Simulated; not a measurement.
Geometry relaxation of C$_{2}$H$_{8}$AlFS (part 2 of 2)

Continued. System: C$_{2}$H$_{8}$AlFS. Method: RKS PBE0-D4/def2-TZVP. The geometry is a transition state displaced along its imaginary mode. The reaction was set up to form Al1–S6 and C2–H5 and to break Al1–C2 and H5–S6 (atoms counted from 1 in the order of the input); sticks are drawn by distance alone.

Geometry of the input (Å):
```
Al -0.5353  -0.2442  0.0607
C  1.0916  -0.2212  1.1489
C  -0.3739  -0.8790  -1.7737
F  -1.9121  -0.5546  0.9658
H  0.2961  1.4866  0.6605
S  -0.5149  2.2627  0.0818
H  2.0114  -0.1041  0.5699
H  1.0059  -1.2664  1.4702
H  1.2355  0.3588  2.0859
H  0.4490  -0.3846  -2.2994
H  -0.1304  -1.9473  -1.7360
H  -1.2768  -0.7691  -2.3761
H  -1.3464  2.2626  1.1414
```

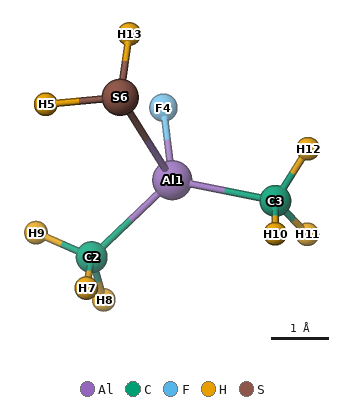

*The geometry at step 25 of the log (ball-and-stick view, seen at a tilt; atoms are numbered from 1 in the order of the input).*

**Trajectory as extended XYZ, continued**
```
13
Properties=species:S:1:pos:R:3:forces:R:3 step=4 energy=-22347.18306
Al   -0.5152   -0.3237    0.0808    0.1519  -0.0973   0.0961
C     1.1162   -0.3849    1.1833   -0.0175  -0.1377   0.0238
C    -0.3933   -0.8999   -1.7756   -0.0523  -0.0068  -0.0246
F    -1.9459   -0.5211    0.9274   -0.0320   0.0553  -0.0451
H     0.4809    2.0340    0.7352   -0.5533   0.3604  -0.3650
S    -0.6498    2.2788   -0.0074    0.5714  -0.2409   0.4034
H     2.0173   -0.1794    0.5936   -0.0234   0.0030   0.0059
H     1.2256   -1.4081    1.5681    0.0461   0.0567  -0.0141
H     1.1384    0.2666    2.0642   -0.0595  -0.0140  -0.0179
H     0.4230   -0.3862   -2.2939   -0.0057   0.0057  -0.0084
H    -0.1584   -1.9703   -1.8078   -0.0163   0.0115  -0.0196
H    -1.3068   -0.7497   -2.3554   -0.0139   0.0037  -0.0060
H    -1.4323    2.2439    1.0874    0.0045   0.0002  -0.0285
13
Properties=species:S:1:pos:R:3:forces:R:3 step=6 energy=-22347.25969
Al   -0.4683   -0.3917    0.0876    0.1787   0.0105   0.0416
C     1.1347   -0.4530    1.2232    0.0091  -0.0453  -0.0071
C    -0.4219   -0.9218   -1.7916    0.0059  -0.0027   0.0306
F    -1.9327   -0.5236    0.8942    0.0181   0.0843  -0.0340
H     0.5056    2.4120    0.7679   -0.5085  -0.0611  -0.3479
S    -0.5899    2.2566   -0.0367    0.3627  -0.0716   0.4051
H     2.0308   -0.1302    0.6772   -0.0701  -0.0095   0.0405
H     1.3348   -1.4727    1.5756   -0.0146   0.0528  -0.0268
H     1.0427    0.1719    2.1192    0.0029  -0.0383  -0.0345
H     0.3715   -0.3996   -2.3366   -0.0129   0.0021   0.0013
H    -0.2064   -1.9934   -1.8775   -0.0255   0.0274  -0.0019
H    -1.3649   -0.7378   -2.3126   -0.0061   0.0024  -0.0094
H    -1.4363    2.1834    1.0101    0.0603   0.0490  -0.0575
13
Properties=species:S:1:pos:R:3:forces:R:3 step=9 energy=-22347.28158
Al   -0.4288   -0.3847    0.0975    0.0286   0.0106  -0.0334
C     1.1567   -0.4843    1.2374    0.0394   0.0022   0.0434
C    -0.4169   -0.9103   -1.7819   -0.0018  -0.0206  -0.0114
F    -1.9010   -0.4711    0.8937   -0.0648  -0.0008   0.0347
H     0.4428    2.4707    0.7085   -0.0206   0.0105  -0.0226
S    -0.6290    2.2183   -0.0634    0.0265  -0.0070   0.0163
H     2.0552   -0.1343    0.7183    0.0099   0.0040  -0.0012
H     1.3589   -1.5137    1.5522   -0.0067  -0.0065  -0.0164
H     1.0496    0.1044    2.1545   -0.0020  -0.0080  -0.0039
H     0.3833   -0.4133   -2.3401   -0.0004   0.0005  -0.0022
H    -0.2435   -1.9880   -1.8789   -0.0053   0.0086  -0.0053
H    -1.3623   -0.6916   -2.2867    0.0087   0.0090   0.0083
H    -1.4652    2.1981    0.9889   -0.0116  -0.0026  -0.0062
13
Properties=species:S:1:pos:R:3:forces:R:3 step=12 energy=-22347.28412
Al   -0.4144   -0.3872    0.1093    0.0040   0.0048  -0.0042
C     1.1745   -0.5017    1.2466    0.0095   0.0105   0.0135
C    -0.4188   -0.9074   -1.7730   -0.0015  -0.0123  -0.0058
F    -1.8889   -0.4616    0.9087   -0.0072  -0.0016   0.0066
H     0.4104    2.5227    0.6999   -0.0132  -0.0049  -0.0083
S    -0.6314    2.2108   -0.0903    0.0177   0.0050   0.0070
H     2.0684   -0.1162    0.7441   -0.0065  -0.0050   0.0067
H     1.3906   -1.5417    1.5156   -0.0031   0.0096  -0.0103
H     1.0549    0.0465    2.1869    0.0028  -0.0114  -0.0123
H     0.3973   -0.4343   -2.3291   -0.0019  -0.0013   0.0028
H    -0.2866   -1.9896   -1.8818   -0.0057   0.0101   0.0023
H    -1.3566   -0.6477   -2.2729    0.0093   0.0018   0.0048
H    -1.4996    2.2074    0.9358   -0.0042  -0.0054  -0.0029
13
Properties=species:S:1:pos:R:3:forces:R:3 step=14 energy=-22347.28489 accepted=F
Al   -0.3952   -0.3818    0.1189   -0.0642   0.0247   0.0424
C     1.2031   -0.5017    1.2435   -0.0130  -0.0737  -0.0418
C    -0.4279   -0.9144   -1.7603    0.0150   0.0277  -0.0383
F    -1.8643   -0.4353    0.9370    0.0551  -0.0080  -0.0338
H     0.3522    2.5184    0.7956   -0.0767  -0.0185  -0.0571
S    -0.5937    2.2176   -0.1155   -0.0423   0.0209   0.1740
H     2.0842   -0.0638    0.7629    0.0017   0.0052   0.0039
H     1.4464   -1.5530    1.4407    0.0045   0.0476   0.0085
H     1.0701   -0.0193    2.2158    0.0026   0.0083   0.0134
H     0.4335   -0.5099   -2.3063   -0.0561  -0.0379   0.0248
H    -0.3909   -2.0047   -1.8691   -0.0051   0.0484   0.0032
H    -1.3352   -0.5697   -2.2687    0.0476  -0.0321   0.0198
H    -1.5824    2.2178    0.8053    0.1310  -0.0124  -0.1190
13
Properties=species:S:1:pos:R:3:forces:R:3 step=17 energy=-22347.28614 accepted=F
Al   -0.3899   -0.3690    0.1197    0.0096  -0.0096   0.0137
C     1.2143   -0.5030    1.2333    0.0034  -0.0221  -0.0046
C    -0.4359   -0.9128   -1.7554    0.0018   0.0018  -0.0193
F    -1.8536   -0.4170    0.9437    0.0107   0.0130  -0.0106
H     0.3092    2.5069    0.9019   -0.1541  -0.0503  -0.1591
S    -0.5417    2.2303   -0.1123   -0.0423   0.0296   0.2987
H     2.0923   -0.0617    0.7496   -0.0033   0.0020   0.0013
H     1.4624   -1.5522    1.4298   -0.0020   0.0143   0.0000
H     1.0882   -0.0217    2.2080    0.0019   0.0026  -0.0013
H     0.4302   -0.5337   -2.3091   -0.0239  -0.0122   0.0112
H    -0.4183   -2.0049   -1.8479   -0.0030   0.0289   0.0030
H    -1.3379   -0.5638   -2.2678    0.0172  -0.0104   0.0053
H    -1.6194    2.2027    0.7064    0.1839   0.0122  -0.1384
13
Properties=species:S:1:pos:R:3:forces:R:3 step=20 energy=-22347.28816
Al   -0.3876   -0.3710    0.1195   -0.0033  -0.0103   0.0013
C     1.2144   -0.5067    1.2354    0.0030   0.0084  -0.0071
C    -0.4348   -0.9104   -1.7567   -0.0035   0.0067   0.0015
F    -1.8524   -0.4164    0.9406   -0.0016   0.0018   0.0020
H     0.3062    2.5009    0.8918   -0.0117   0.0001  -0.0017
S    -0.5473    2.2262   -0.1095    0.0055   0.0035   0.0140
H     2.0953   -0.0750    0.7483   -0.0018  -0.0030   0.0020
H     1.4558   -1.5543    1.4452    0.0009  -0.0001  -0.0002
H     1.0888   -0.0122    2.2035    0.0039  -0.0011   0.0043
H     0.4216   -0.5180   -2.3145   -0.0017  -0.0017  -0.0025
H    -0.4026   -2.0009   -1.8530    0.0001  -0.0018   0.0025
H    -1.3446   -0.5734   -2.2620    0.0023   0.0008  -0.0030
H    -1.6129    2.2113    0.7112    0.0080  -0.0033  -0.0131
13
Properties=species:S:1:pos:R:3:forces:R:3 step=23 energy=-22347.29106
Al   -0.3665   -0.3622    0.1295    0.0170  -0.0013   0.0188
C     1.2456   -0.5209    1.2280    0.0020   0.0049  -0.0014
C    -0.4470   -0.9042   -1.7453   -0.0128   0.0053  -0.0040
F    -1.8233   -0.3812    0.9659   -0.0060  -0.0031   0.0006
H     0.1851    2.4935    1.0444   -0.0882  -0.0396  -0.1328
S    -0.4743    2.2350   -0.1049   -0.0486   0.0313   0.1943
H     2.1261   -0.1007    0.7303   -0.0007  -0.0010   0.0019
H     1.4766   -1.5712    1.4364   -0.0018   0.0012  -0.0021
H     1.1384   -0.0238    2.1974    0.0019  -0.0060  -0.0064
H     0.4131   -0.5372   -2.3144   -0.0002   0.0002   0.0014
H    -0.4454   -1.9958   -1.8374   -0.0018   0.0082   0.0052
H    -1.3534   -0.5456   -2.2426    0.0062  -0.0034  -0.0019
H    -1.6752    2.2144    0.5127    0.1329   0.0035  -0.0736
13
Properties=species:S:1:pos:R:3:forces:R:3 step=25 energy=-22347.29120 accepted=F
Al   -0.3489   -0.3618    0.1458    0.0050   0.0313   0.0477
C     1.2759   -0.5358    1.2227    0.0025  -0.0182  -0.0052
C    -0.4609   -0.8937   -1.7306   -0.0014   0.0121  -0.0085
F    -1.7964   -0.3669    0.9993    0.0112  -0.0065  -0.0115
H     0.0433    2.4898    1.1637   -0.1236  -0.0897  -0.3200
S    -0.4057    2.2328   -0.0913   -0.2049   0.0740   0.3967
H     2.1533   -0.1197    0.7162   -0.0032  -0.0001   0.0012
H     1.5009   -1.5893    1.4211    0.0057  -0.0021   0.0020
H     1.1859   -0.0447    2.1967   -0.0032  -0.0021  -0.0084
H     0.4043   -0.5472   -2.3051   -0.0041  -0.0033   0.0031
H    -0.4872   -1.9849   -1.8249   -0.0029   0.0071   0.0037
H    -1.3613   -0.5121   -2.2215    0.0041  -0.0052   0.0024
H    -1.7033    2.2336    0.3078    0.3150   0.0028  -0.1031
13
Properties=species:S:1:pos:R:3:forces:R:3 step=28 energy=-22347.29539
Al   -0.3382   -0.3423    0.1545   -0.0150  -0.0496  -0.0001
C     1.2923   -0.5431    1.2174   -0.0093   0.0068   0.0088
C    -0.4648   -0.8847   -1.7190    0.0083   0.0151   0.0039
F    -1.7778   -0.3513    1.0202   -0.0033   0.0026   0.0044
H    -0.0335    2.4513    1.1990   -0.0744  -0.0306  -0.2116
S    -0.3920    2.2344   -0.0871   -0.1717   0.0617   0.2659
H     2.1723   -0.1275    0.7160    0.0059   0.0024  -0.0030
H     1.5065   -1.6021    1.3988    0.0006   0.0065  -0.0025
H     1.2082   -0.0667    2.1992    0.0094  -0.0026  -0.0010
H     0.4034   -0.5510   -2.2964   -0.0070  -0.0026  -0.0071
H    -0.5011   -1.9764   -1.8045   -0.0029   0.0075   0.0033
H    -1.3624   -0.4988   -2.2113    0.0019  -0.0017  -0.0010
H    -1.7129    2.2584    0.2132    0.2576  -0.0153  -0.0598
13
Properties=species:S:1:pos:R:3:forces:R:3 step=31 energy=-22347.29263 accepted=F
Al   -0.3253   -0.3588    0.1937   -0.0037  -0.0050  -0.0307
C     1.3270   -0.5693    1.2219    0.0158   0.0137  -0.0010
C    -0.4879   -0.8579   -1.6912   -0.0044  -0.0176  -0.0186
F    -1.7549   -0.3554    1.0748    0.0231   0.0062  -0.0009
H    -0.2555    2.4258    1.2891   -0.0359  -0.0626  -0.4615
S    -0.3002    2.2177   -0.0567   -0.4784   0.0868   0.4523
H     2.1869   -0.1376    0.6969   -0.0174  -0.0204   0.0178
H     1.5615   -1.6260    1.3912   -0.0111   0.0102  -0.0115
H     1.2679   -0.0985    2.2085   -0.0001  -0.0046  -0.0105
H     0.3731   -0.5219   -2.2788   -0.0043  -0.0016   0.0108
H    -0.5404   -1.9466   -1.8060    0.0030   0.0167   0.0145
H    -1.3892   -0.4516   -2.1614    0.0100   0.0010   0.0201
H    -1.6630    2.2802   -0.0819    0.5035  -0.0229   0.0192
13
Properties=species:S:1:pos:R:3:forces:R:3 step=33 energy=-22347.30116
Al   -0.3246   -0.3548    0.1809    0.0289   0.0034  -0.0157
C     1.3201   -0.5661    1.2203    0.0029   0.0114  -0.0051
C    -0.4797   -0.8662   -1.7003    0.0004   0.0073  -0.0019
F    -1.7544   -0.3473    1.0583   -0.0307  -0.0088   0.0224
H    -0.2075    2.4515    1.2634   -0.0157  -0.0287  -0.1135
S    -0.3330    2.2265   -0.0602   -0.0976   0.0346   0.1139
H     2.1887   -0.1464    0.7016   -0.0025  -0.0078   0.0056
H     1.5415   -1.6243    1.3955   -0.0031  -0.0014  -0.0044
H     1.2562   -0.0909    2.2041   -0.0003  -0.0021  -0.0041
H     0.3840   -0.5348   -2.2859   -0.0033  -0.0020   0.0016
H    -0.5324   -1.9555   -1.8044    0.0011   0.0038   0.0074
H    -1.3792   -0.4621   -2.1748    0.0029   0.0003   0.0057
H    -1.6797    2.2705    0.0016    0.1169  -0.0100  -0.0119
13
Properties=species:S:1:pos:R:3:forces:R:3 step=36 energy=-22347.30315
Al   -0.3098   -0.3515    0.1979    0.0094   0.0178  -0.0075
C     1.3423   -0.5817    1.2200    0.0032   0.0067  -0.0046
C    -0.4878   -0.8485   -1.6847   -0.0036   0.0003   0.0000
F    -1.7311   -0.3396    1.0900   -0.0174  -0.0120   0.0139
H    -0.3446    2.4364    1.2905   -0.0010  -0.0195  -0.1021
S    -0.3066    2.2267   -0.0405   -0.0992   0.0303   0.0940
H     2.2114   -0.1725    0.6942   -0.0019  -0.0021   0.0030
H     1.5508   -1.6437    1.3883   -0.0029  -0.0023   0.0017
H     1.2945   -0.1098    2.2062    0.0007  -0.0024  -0.0045
H     0.3711   -0.5204   -2.2789    0.0005  -0.0019   0.0000
H    -0.5498   -1.9368   -1.7931    0.0004   0.0004  -0.0019
H    -1.3903   -0.4354   -2.1457    0.0018  -0.0030   0.0024
H    -1.6501    2.2769   -0.1442    0.1099  -0.0124   0.0055
13
Properties=species:S:1:pos:R:3:forces:R:3 step=39 energy=-22347.30435
Al   -0.3000   -0.3446    0.2062   -0.0232   0.0025   0.0135
C     1.3562   -0.5882    1.2170    0.0058  -0.0101   0.0058
C    -0.4943   -0.8351   -1.6765    0.0046  -0.0082  -0.0070
F    -1.7159   -0.3425    1.1102    0.0186   0.0025  -0.0113
H    -0.4480    2.4157    1.3115    0.0007  -0.0068  -0.0514
S    -0.2856    2.2318   -0.0120   -0.0512   0.0064   0.0392
H     2.2298   -0.2044    0.6802   -0.0015  -0.0017  -0.0009
H     1.5424   -1.6524    1.3994    0.0021   0.0057  -0.0007
H     1.3255   -0.1029    2.1973   -0.0002   0.0011  -0.0022
H     0.3577   -0.5057   -2.2798   -0.0015   0.0019   0.0024
H    -0.5538   -1.9238   -1.7843    0.0004   0.0032   0.0001
H    -1.4028   -0.4262   -2.1288   -0.0018   0.0030   0.0020
H    -1.6113    2.2783   -0.2402    0.0471   0.0006   0.0105
13
Properties=species:S:1:pos:R:3:forces:R:3 step=41 energy=-22347.30461
Al   -0.2960   -0.3444    0.2114   -0.0092   0.0023   0.0029
C     1.3628   -0.5937    1.2167    0.0031  -0.0080   0.0040
C    -0.4961   -0.8286   -1.6726    0.0028  -0.0075  -0.0008
F    -1.7084   -0.3421    1.1197    0.0059  -0.0004  -0.0035
H    -0.4932    2.4094    1.3134    0.0000  -0.0002  -0.0070
S    -0.2821    2.2314   -0.0023   -0.0074   0.0042   0.0052
H     2.2377   -0.2238    0.6723   -0.0040  -0.0011  -0.0003
H     1.5392   -1.6580    1.4087    0.0015   0.0067  -0.0004
H     1.3413   -0.0987    2.1924    0.0009  -0.0003  -0.0022
H     0.3528   -0.4949   -2.2779   -0.0008   0.0020   0.0014
H    -0.5535   -1.9169   -1.7842    0.0004   0.0012  -0.0018
H    -1.4074   -0.4199   -2.1196   -0.0014   0.0022   0.0010
H    -1.5971    2.2803   -0.2780    0.0081  -0.0010   0.0013
13
Properties=species:S:1:pos:R:3:forces:R:3 step=44 energy=-22347.30468
Al   -0.2942   -0.3456    0.2167    0.0033  -0.0004  -0.0022
C     1.3672   -0.5992    1.2171   -0.0001  -0.0005   0.0011
C    -0.4979   -0.8232   -1.6689   -0.0009  -0.0018   0.0016
F    -1.7041   -0.3435    1.1279   -0.0023   0.0005   0.0010
H    -0.5284    2.4066    1.3139    0.0002   0.0006  -0.0005
S    -0.2775    2.2314    0.0050   -0.0009   0.0001   0.0013
H     2.2413   -0.2408    0.6639   -0.0018  -0.0001   0.0004
H     1.5371   -1.6626    1.4185   -0.0002   0.0019  -0.0001
H     1.3551   -0.0943    2.1879    0.0006  -0.0011  -0.0020
H     0.3467   -0.4802   -2.2750    0.0001   0.0004  -0.0001
H    -0.5487   -1.9112   -1.7870    0.0006   0.0009  -0.0009
H    -1.4133   -0.4173   -2.1099    0.0003  -0.0003   0.0003
H    -1.5834    2.2802   -0.3101    0.0012  -0.0003   0.0001
```

Timing: the PBE0-D4/def2-TZVP run behind this (13 atoms in its input) took 83 s (wall time) on 8 threads of Arm Neoverse V2. Command: `dft run in.yaml --threads 8 --pin off --events-out ev --progress --plain --max-ram 19148MiB`. The host was shared, and the program was a development build.
